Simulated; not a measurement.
# Geometry relaxation of Gd (part 1 of 2)

Gd (P6₃/mmc, 4 atoms in the cell), computed with DFT, PBE, PAW with the program's default frozen-core files, scalar-relativistic, spin-polarised.

The structure was built on a prototype by a generator; it need not be a known phase. Its volume is 0.81 times that of the source entry. It belongs to a series of runs on one base structure; here: dhcp relaxed under pressure, PAW files. Figures and captions count atoms from 1; the log counts them from 0 in places.

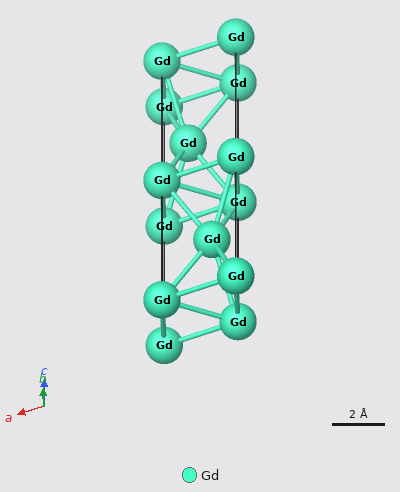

Figure 1. The input geometry (ball-and-stick view of the cell of the calculation, seen at an oblique angle). An atom can appear more than once, as a periodic image.

## Input file
```yaml
crystal:
  lattice:
    - [3.3741853651, 0.0, 0.0]
    - [-1.6870926825, 2.9221302432, 0.0]
    - [0.0, 0.0, 10.9661024365]
  atoms:
    - { symbol: Gd, position: [0.0, 0.0, 0.0], spin: 7.0 }
    - { symbol: Gd, position: [0.0, 0.0, 0.5], spin: 7.0 }
    - { symbol: Gd, position: [0.3333333333, 0.6666666667, 0.25], spin: 7.0 }
    - { symbol: Gd, position: [0.6666666667, 0.3333333333, 0.75], spin: 7.0 }
magnetization:
  spin_polarized: true
kpoints:
  mp_grid: { grid: [11, 11, 3] }
scf:
  occupations: { method: fermi_dirac, width: 0.1 }
hamiltonian:
  xc: pbe
  pseudopotentials: { kind: paw }
output:
  forces: true
  stress: true
  eigenvalues: true
relax:
  f_tol: 0.005
  max_steps: 40
  cell: { p_target: 8.8, stress_tol: 0.03 }
```

Hardware: 2 threads of Arm Neoverse V2, 112 GiB of memory available, shared host.

Command:
```bash
dft run input.yaml --threads 2 --pin off --max-ram 7168MiB --backend cpu --events-out ev --progress --plain --runs-dir out
```

## What the program printed
```
Engine: dft, aarch64-unknown-linux-gnu
Pseudopotentials: kind: paw
Pseudopotential: Gd, paw, valence charge 18, recommended cutoff 420 eV (normal), Gd.paw
Functional definition: PBE
  parameter kappa = 0.804
  parameter beta = 0.06672455060314922
  exchange = pbe_x(kappa = kappa, mu = beta*pi^2/3)
  correlation = pbe_c(beta = beta)
Crystal: 4 atoms, lattice volume = 108.124 Å³
Basis set: ecut = 420 eV, 2137 PW (Γ), exchange–correlation on 48×48×150 points (8 copies of the dense FFT grid, shifted against one another)
Bands: 60, of which v1, the nominal top of the filled ones, is band 36 counted from 1 (35 counted from 0)
Symmetry: 24 space group operations
Space group: P63/mmc (ITA 194), of the structure as read, at distance tolerance 4.8e-5 Å
Magnetic group: BNS 194.263 (UNI 1493), of the structure as read, at distance tolerance 4.8e-5 Å
k-points: 32 of 363
Non-local potential: Gd, projectors of the file, l = 0: 3, l = 1: 2, l = 2: 2, l = 3: 3
PAW form: soft (Blöchl's): semilocal exchange-correlation on the pseudo side does not see the compensation charge
PAW one-centre angular grid: Gd, 590 points (default); XC on 64 Gauss nodes
Initial density: superposition of atomic densities (chi_scale 0.1, normalization cell)
Starting moments: Σ|m| = 28 μB on 4 of 4 sites
Initial wavefunctions: pseudopotential atomic-orbital guess
Functional: x = pbe(κ = 0.804, μ = 0.2195149727645171), c = pbe(β = 0.06672455060314922)
iter 1 solved again at ethr=1.86e-3 eV; its pass at ethr=3.10e-3 eV (dr2=1.34e0 eV) is discarded
SCF iter   1: F=—  HF=-37327.394719 eV  |F-HF|=—  |Δ(HF+E_count)|=         —  Δρ=3.54e-2 (↑4.35e-3 ↓3.54e-2)  dr2=1.34e0  dr2_m=3.02e-1  M=28.278 μB ∫|m|=28.278 μB  β_m=0.30  ethr=1.86e-3  ⟨swp⟩=1.0  Hψ=17406  notcnv=0
Mixer restart at iter 1: flushing history
preconditioner: auto → Kerker (q_TF=auto, 2.550 Å⁻¹)  [metal: Δε(μ)=0.003 eV  Ē_g=11.184 eV  σ=0.100 eV  W_gap=0.01  n_scr=38 (ndim 8)  ℏωp=28.6 eV  f_vac=0.000  D(μ)=8.74/eV (n_scr^D=96)]
spin=Collinear: Kerker preconditioning applied to the charge; magnetization (m = ρ↑ − ρ↓) channel mixes plain (no charge-response kernel on spin).
SCF iter   2: F=—  HF=-37327.701110 eV  |F-HF|=—  |Δ(HF+E_count)|=   3.06e-1  Δρ=2.88e-2 (↑4.75e-3 ↓2.88e-2)  dr2=7.68e-1  dr2_m=2.44e-1  M=28.354 μB ∫|m|=28.354 μB  β_m=0.46  ethr=1.86e-3  ⟨swp⟩=2.5  Hψ=5446  notcnv=0
SCF iter   3: F=—  HF=-37328.156166 eV  |F-HF|=—  |Δ(HF+E_count)|=   4.55e-1  Δρ=1.49e-2 (↑3.99e-3 ↓1.49e-2)  dr2=3.58e-1  dr2_m=3.23e-2  M=28.607 μB ∫|m|=28.607 μB  β_m=0.52  ethr=1.07e-3  ⟨swp⟩=3.2  Hψ=7803  notcnv=0
SCF iter   4: F=—  HF=-37328.271701 eV  |F-HF|=—  |Δ(HF+E_count)|=   1.16e-1  Δρ=2.87e-3 (↑1.57e-3 ↓2.87e-3)  dr2=8.01e-3  dr2_m=1.30e-3  M=28.780 μB ∫|m|=28.780 μB  β_m=0.76  ethr=4.97e-4  ⟨swp⟩=2.9  Hψ=8441  notcnv=0  defer=2
SCF iter   5: F=—  HF=-37328.285691 eV  |F-HF|=—  |Δ(HF+E_count)|=   1.40e-2  Δρ=1.06e-3 (↑8.42e-4 ↓1.06e-3)  dr2=1.40e-3  dr2_m=6.46e-4  M=28.810 μB ∫|m|=28.810 μB  β_m=0.88  ethr=1.11e-5  ⟨swp⟩=2.0  Hψ=7375  notcnv=0  defer=2
SCF iter   6: F=—  HF=-37328.286999 eV  |F-HF|=—  |Δ(HF+E_count)|=   1.31e-3  Δρ=2.20e-4 (↑1.23e-4 ↓2.20e-4)  dr2=6.22e-5  dr2_m=3.80e-6  M=28.837 μB ∫|m|=28.837 μB  β_m=0.90  ethr=1.95e-6  ⟨swp⟩=2.1  Hψ=6686  notcnv=0  defer=2
SCF iter   7: F=—  HF=-37328.287018 eV  |F-HF|=—  |Δ(HF+E_count)|=   1.83e-5  Δρ=5.27e-5 (↑3.66e-5 ↓5.27e-5)  dr2=7.02e-6  dr2_m=4.34e-7  M=28.838 μB ∫|m|=28.838 μB  β_m=0.95  ethr=8.64e-8  ⟨swp⟩=2.0  Hψ=6762  notcnv=0  defer=2
SCF iter   8: F=—  HF=-37328.287023 eV  |F-HF|=—  |Δ(HF+E_count)|=   5.67e-6  Δρ=1.86e-5 (↑9.78e-6 ↓1.86e-5)  dr2=1.22e-7  dr2_m=1.75e-7  M=28.841 μB ∫|m|=28.841 μB  β_m=0.94  ethr=9.75e-9  ⟨swp⟩=2.2  Hψ=6570  notcnv=0  defer=2
SCF iter   9: F=—  HF=-37328.287024 eV  |F-HF|=—  |Δ(HF+E_count)|=   2.83e-7  Δρ=1.01e-5 (↑3.54e-6 ↓1.01e-5)  dr2=8.64e-8  dr2_m=3.30e-8  M=28.841 μB ∫|m|=28.841 μB  β_m=0.84  ethr=1.69e-10  ⟨swp⟩=2.0  Hψ=6750  notcnv=0  defer=2
SCF iter  10: F=—  HF=-37328.287024 eV  |F-HF|=—  |Δ(HF+E_count)|=   1.24e-7  Δρ=3.56e-6 (↑1.74e-6 ↓3.56e-6)  dr2=1.00e-8  dr2_m=4.56e-9  M=28.841 μB ∫|m|=28.841 μB  β_m=0.92  ethr=1.20e-10  ⟨swp⟩=2.0  Hψ=6661  notcnv=0  defer=2
iter 11 did not close the SCF: its close was put off until two iterations running show no level that it waits for move by more than its bar (scf_convergence_deferred on its scf_iter line)
SCF iter  11: F=-37328.287024 eV  HF=-37328.287024 eV  |F-HF|=3.33e-9  |Δ(HF+E_count)|=   5.00e-8  Δρ=1.91e-6 (↑3.68e-7 ↓1.91e-6)  dr2=3.47e-9  dr2_m=9.43e-10  M=28.841 μB ∫|m|=28.841 μB  β_m=0.96  ethr=1.39e-11  ⟨swp⟩=3.3  Hψ=13916  notcnv=0
iter 12 did not close the SCF: its close was put off until two iterations running show no level that it waits for move by more than its bar (scf_convergence_deferred on its scf_iter line)
SCF iter  12: F=-37328.287024 eV  HF=-37328.287024 eV  |F-HF|=2.91e-11  |Δ(HF+E_count)|=  5.24e-10  Δρ=3.12e-7 (↑1.75e-7 ↓3.12e-7)  dr2=8.71e-11  dr2_m=3.82e-11  M=28.842 μB ∫|m|=28.842 μB  β_m=0.98  ethr=4.81e-12  ⟨swp⟩=1.0  Hψ=10413  notcnv=0
SCF iter  13: F=-37328.287024 eV  HF=-37328.287024 eV  |F-HF|=2.18e-11  |Δ(HF+E_count)|=  1.46e-10  Δρ=2.51e-7 (↑6.20e-8 ↓2.51e-7)  dr2=4.62e-11  dr2_m=2.03e-11  M=28.842 μB ∫|m|=28.842 μB  ethr=1.00e-12  ⟨swp⟩=1.0  Hψ=8482  notcnv=0
SCF 1 converged in 13 iterations: F = -37328.287024 eV  dr2 = 4.62e-11
  greatest PAW one-centre occupation: 1.000 electrons in one spin orbital (limit 2), on the Gd atom at site 0 (counted from 0), in its partial waves of l = 0
relax step   1: F+E_penalty+E_count = -37328.28702394 eV  Δ(F+E_penalty+E_count) = +0.000e0 eV  max|allowed force component| = 8.095e-18 eV/Å  Δτ_max = 0.0000 Å  P = +9.030 GPa  Ω = 108.124 Å³  (13 SCF iters, dr2 threshold 1.00e-7 eV, accepted)
Crystal: 4 atoms, lattice volume = 108.761 Å³
Initial density: handed on by an earlier stage of this run
Starting moments: Σ|m| = 28 μB on 4 of 4 sites; this step starts from the density that it was given
Initial wavefunctions: those handed on with the density
iter 1 solved again at ethr=6.42e-7 eV; its pass at ethr=3.10e-3 eV (dr2=4.63e-4 eV) is discarded
SCF iter   1: F=—  HF=-37328.321604 eV  |F-HF|=—  |Δ(HF+E_count)|=         —  Δρ=2.09e-3 (↑1.40e-3 ↓2.09e-3)  dr2=6.10e-4  dr2_m=2.99e-3  M=28.830 μB ∫|m|=28.830 μB  β_m=0.65  ethr=6.42e-7  ⟨swp⟩=3.1  Hψ=20885  notcnv=0
preconditioner: auto → Kerker (q_TF=auto, 2.547 Å⁻¹)  [metal: Δε(μ)=0.008 eV  Ē_g=11.555 eV  σ=0.100 eV  W_gap=0.02  n_scr=38 (ndim 8)  ℏωp=28.5 eV  f_vac=0.000  D(μ)=6.35/eV (n_scr^D=64)]
spin=Collinear: Kerker preconditioning applied to the charge; magnetization (m = ρ↑ − ρ↓) channel mixes plain (no charge-response kernel on spin).
SCF iter   2: F=—  HF=-37328.322733 eV  |F-HF|=—  |Δ(HF+E_count)|=   1.13e-3  Δρ=7.75e-4 (↑7.12e-4 ↓7.75e-4)  dr2=3.30e-5  dr2_m=5.42e-4  M=28.838 μB ∫|m|=28.838 μB  β_m=0.64  ethr=6.42e-7  ⟨swp⟩=2.1  Hψ=6663  notcnv=0
SCF iter   3: F=—  HF=-37328.322997 eV  |F-HF|=—  |Δ(HF+E_count)|=   2.64e-4  Δρ=2.25e-4 (↑1.29e-4 ↓2.25e-4)  dr2=6.16e-5  dr2_m=1.95e-5  M=28.844 μB ∫|m|=28.844 μB  β_m=0.56  ethr=4.59e-8  ⟨swp⟩=2.6  Hψ=7415  notcnv=0
SCF iter   4: F=—  HF=-37328.322966 eV  |F-HF|=—  |Δ(HF+E_count)|=   3.09e-5  Δρ=5.02e-5 (↑4.32e-5 ↓5.02e-5)  dr2=2.69e-6  dr2_m=1.43e-6  M=28.847 μB ∫|m|=28.847 μB  β_m=0.78  ethr=4.59e-8  ⟨swp⟩=2.0  Hψ=6742  notcnv=0
SCF iter   5: F=—  HF=-37328.322976 eV  |F-HF|=—  |Δ(HF+E_count)|=   9.52e-6  Δρ=3.06e-5 (↑1.42e-5 ↓3.06e-5)  dr2=7.35e-7  dr2_m=3.36e-7  M=28.852 μB ∫|m|=28.852 μB  β_m=0.89  ethr=3.74e-9  ⟨swp⟩=2.0  Hψ=6292  notcnv=0
SCF iter   6: F=—  HF=-37328.322978 eV  |F-HF|=—  |Δ(HF+E_count)|=   2.34e-6  Δρ=1.17e-5 (↑1.17e-5 ↓7.38e-6)  dr2=3.65e-7  dr2_m=3.13e-8  M=28.855 μB ∫|m|=28.855 μB  β_m=0.77  ethr=1.02e-9  ⟨swp⟩=2.3  Hψ=6773  notcnv=0
SCF iter   7: F=—  HF=-37328.322978 eV  |F-HF|=—  |Δ(HF+E_count)|=   1.64e-7  Δρ=4.75e-6 (↑4.75e-6 ↓4.11e-6)  dr2=6.52e-8  dr2_m=4.40e-9  M=28.855 μB ∫|m|=28.855 μB  β_m=0.73  ethr=5.08e-10  ⟨swp⟩=2.0  Hψ=6741  notcnv=0
SCF iter   8: F=-37328.322978 eV  HF=-37328.322978 eV  |F-HF|=2.06e-8  |Δ(HF+E_count)|=   9.98e-9  Δρ=3.46e-6 (↑1.65e-6 ↓3.46e-6)  dr2=2.12e-8  dr2_m=3.60e-9  M=28.855 μB ∫|m|=28.855 μB  ethr=9.06e-11  ⟨swp⟩=3.0  Hψ=14020  notcnv=0
SCF 2 converged in 8 iterations: F = -37328.322978 eV  dr2 = 2.12e-8
  greatest PAW one-centre occupation: 1.000 electrons in one spin orbital (limit 2), on the Gd atom at site 1 (counted from 0), in its partial waves of l = 0
relax step   2: F+E_penalty+E_count = -37328.32297774 eV  Δ(F+E_penalty+E_count) = -3.595e-2 eV  max|allowed force component| = 7.517e-18 eV/Å  Δτ_max = 0.0000 Å  P = +8.685 GPa  Ω = 108.761 Å³  energy of the carried Pulay correction = -1.684e-4 eV  (8 SCF iters, dr2 threshold 4.00e-7 eV, accepted)
Crystal: 4 atoms, lattice volume = 108.542 Å³
iter 1 solved again at ethr=6.78e-8 eV; its pass at ethr=3.10e-3 eV (dr2=4.88e-5 eV) is discarded
SCF iter   1: F=—  HF=-37328.311062 eV  |F-HF|=—  |Δ(HF+E_count)|=         —  Δρ=5.14e-4 (↑2.83e-4 ↓5.14e-4)  dr2=6.04e-5  dr2_m=1.56e-4  M=28.859 μB ∫|m|=28.859 μB  β_m=0.65  ethr=6.78e-8  ⟨swp⟩=2.1  Hψ=17247  notcnv=0
preconditioner: auto → Kerker (q_TF=auto, 2.548 Å⁻¹)  [metal: Δε(μ)=0.008 eV  Ē_g=11.555 eV  σ=0.100 eV  W_gap=0.02  n_scr=38 (ndim 8)  ℏωp=28.5 eV  f_vac=0.000  D(μ)=6.33/eV (n_scr^D=64)]
spin=Collinear: Kerker preconditioning applied to the charge; magnetization (m = ρ↑ − ρ↓) channel mixes plain (no charge-response kernel on spin).
SCF iter   2: F=—  HF=-37328.311110 eV  |F-HF|=—  |Δ(HF+E_count)|=   4.85e-5  Δρ=1.84e-4 (↑1.84e-4 ↓1.77e-4)  dr2=8.09e-7  dr2_m=3.22e-5  M=28.856 μB ∫|m|=28.856 μB  β_m=0.59  ethr=6.78e-8  ⟨swp⟩=2.0  Hψ=6063  notcnv=0
SCF iter   3: F=—  HF=-37328.311117 eV  |F-HF|=—  |Δ(HF+E_count)|=   7.04e-6  Δρ=9.61e-5 (↑4.83e-5 ↓9.61e-5)  dr2=3.84e-6  dr2_m=4.99e-6  M=28.855 μB ∫|m|=28.855 μB  β_m=0.62  ethr=1.12e-9  ⟨swp⟩=2.7  Hψ=7814  notcnv=0
SCF iter   4: F=—  HF=-37328.311119 eV  |F-HF|=—  |Δ(HF+E_count)|=   2.05e-6  Δρ=1.50e-5 (↑1.43e-5 ↓1.50e-5)  dr2=1.47e-7  dr2_m=1.40e-7  M=28.853 μB ∫|m|=28.853 μB  β_m=0.81  ethr=1.12e-9  ⟨swp⟩=2.0  Hψ=6809  notcnv=0
SCF iter   5: F=—  HF=-37328.311120 eV  |F-HF|=—  |Δ(HF+E_count)|=   1.05e-6  Δρ=9.05e-6 (↑5.44e-6 ↓9.05e-6)  dr2=4.51e-8  dr2_m=3.70e-8  M=28.851 μB ∫|m|=28.851 μB  β_m=0.91  ethr=2.05e-10  ⟨swp⟩=2.0  Hψ=6739  notcnv=0
SCF iter   6: F=—  HF=-37328.311121 eV  |F-HF|=—  |Δ(HF+E_count)|=   3.05e-7  Δρ=3.63e-6 (↑3.55e-6 ↓3.63e-6)  dr2=4.12e-8  dr2_m=5.55e-9  M=28.850 μB ∫|m|=28.850 μB  β_m=0.71  ethr=6.26e-11  ⟨swp⟩=2.4  Hψ=6841  notcnv=0
SCF iter   7: F=—  HF=-37328.311121 eV  |F-HF|=—  |Δ(HF+E_count)|=   1.43e-9  Δρ=2.16e-6 (↑1.31e-6 ↓2.16e-6)  dr2=3.87e-9  dr2_m=2.44e-9  M=28.850 μB ∫|m|=28.850 μB  β_m=0.86  ethr=5.72e-11  ⟨swp⟩=2.0  Hψ=6437  notcnv=0
SCF iter   8: F=-37328.311121 eV  HF=-37328.311121 eV  |F-HF|=2.26e-10  |Δ(HF+E_count)|=   1.32e-8  Δρ=7.76e-7 (↑4.99e-7 ↓7.76e-7)  dr2=4.31e-10  dr2_m=3.36e-10  M=28.850 μB ∫|m|=28.850 μB  ethr=5.37e-12  ⟨swp⟩=2.6  Hψ=13411  notcnv=0
SCF 3 converged in 8 iterations: F = -37328.311121 eV  dr2 = 4.31e-10
relax step   3: F+E_penalty+E_count = -37328.31112062 eV  Δ(F+E_penalty+E_count) = +1.186e-2 eV  max|allowed force component| = 8.674e-18 eV/Å  Δτ_max = 0.0000 Å  P = +8.801 GPa  Ω = 108.542 Å³  energy of the carried Pulay correction = -1.109e-4 eV  (8 SCF iters, dr2 threshold 3.37e-8 eV, accepted)
Initial wavefunctions: pseudopotential atomic-orbital guess (no wavefunctions were taken with the density)
iter 1 solved again at ethr=3.82e-9 eV; its pass at ethr=3.10e-3 eV (dr2=2.75e-6 eV) is discarded
SCF iter   1: F=—  HF=-37328.311229 eV  |F-HF|=—  |Δ(HF+E_count)|=         —  Δρ=5.59e-6 (↑1.93e-6 ↓5.59e-6)  dr2=3.42e-9  dr2_m=1.27e-8  M=28.850 μB ∫|m|=28.850 μB  β_m=0.65  ethr=3.82e-9  ⟨swp⟩=5.1  Hψ=28139  notcnv=0
spin=Collinear: Kerker preconditioning applied to the charge; magnetization (m = ρ↑ − ρ↓) channel mixes plain (no charge-response kernel on spin).
SCF iter   2: F=—  HF=-37328.311230 eV  |F-HF|=—  |Δ(HF+E_count)|=   8.75e-7  Δρ=2.21e-6 (↑7.72e-7 ↓2.21e-6)  dr2=7.58e-10  dr2_m=1.85e-9  M=28.850 μB ∫|m|=28.850 μB  β_m=0.65  ethr=4.75e-12  ⟨swp⟩=3.3  Hψ=8722  notcnv=0
SCF iter   3: F=—  HF=-37328.311230 eV  |F-HF|=—  |Δ(HF+E_count)|=   4.83e-9  Δρ=2.11e-7 (↑1.43e-7 ↓2.11e-7)  dr2=3.62e-11  dr2_m=2.22e-11  M=28.850 μB ∫|m|=28.850 μB  β_m=0.63  ethr=1.05e-12  ⟨swp⟩=2.0  Hψ=6363  notcnv=0
SCF iter   4: F=—  HF=-37328.311230 eV  |F-HF|=—  |Δ(HF+E_count)|=  8.00e-11  Δρ=1.24e-7 (↑1.04e-7 ↓1.24e-7)  dr2=1.27e-11  dr2_m=1.04e-11  M=28.850 μB ∫|m|=28.850 μB  β_m=0.82  ethr=1.00e-12  ⟨swp⟩=1.5  Hψ=4902  notcnv=0
SCF iter   5: F=—  HF=-37328.311230 eV  |F-HF|=—  |Δ(HF+E_count)|=  6.55e-11  Δρ=8.33e-8 (↑5.96e-8 ↓8.33e-8)  dr2=9.48e-12  dr2_m=3.67e-12  M=28.850 μB ∫|m|=28.850 μB  β_m=0.86  ethr=1.00e-12  ⟨swp⟩=1.1  Hψ=3845  notcnv=0
SCF iter   6: F=—  HF=-37328.311230 eV  |F-HF|=—  |Δ(HF+E_count)|=  2.91e-11  Δρ=1.08e-7 (↑3.41e-8 ↓1.08e-7)  dr2=1.90e-11  dr2_m=2.57e-12  M=28.850 μB ∫|m|=28.850 μB  β_m=0.89  ethr=1.00e-12  ⟨swp⟩=1.0  Hψ=3841  notcnv=0
SCF iter   7: F=-37328.311230 eV  HF=-37328.311230 eV  |F-HF|=0.00e0  |Δ(HF+E_count)|=  7.28e-12  Δρ=2.15e-8 (↑1.89e-8 ↓2.15e-8)  dr2=1.41e-12  dr2_m=3.48e-14  M=28.850 μB ∫|m|=28.850 μB  ethr=1.00e-12  ⟨swp⟩=5.1  Hψ=16253  notcnv=0
SCF 4 converged in 7 iterations: F = -37328.311230 eV  dr2 = 1.41e-12
relax step   4: F+E_penalty+E_count = -37328.31123011 eV  Δ(F+E_penalty+E_count) = -1.095e-4 eV  max|allowed force component| = 5.349e-18 eV/Å  Δτ_max = 0.0000 Å  P = +8.802 GPa  Ω = 108.542 Å³  stress off target by 2.27e-3 GPa  SCF on the basis re-selected at this cell (its energy is not comparable with the rows above)  (7 SCF iters)
```

Cost: the run behind this (4 atoms in its input) took 68 s on 2 threads of Arm Neoverse V2. The machine was shared, so the time is rough. The program was a development build.
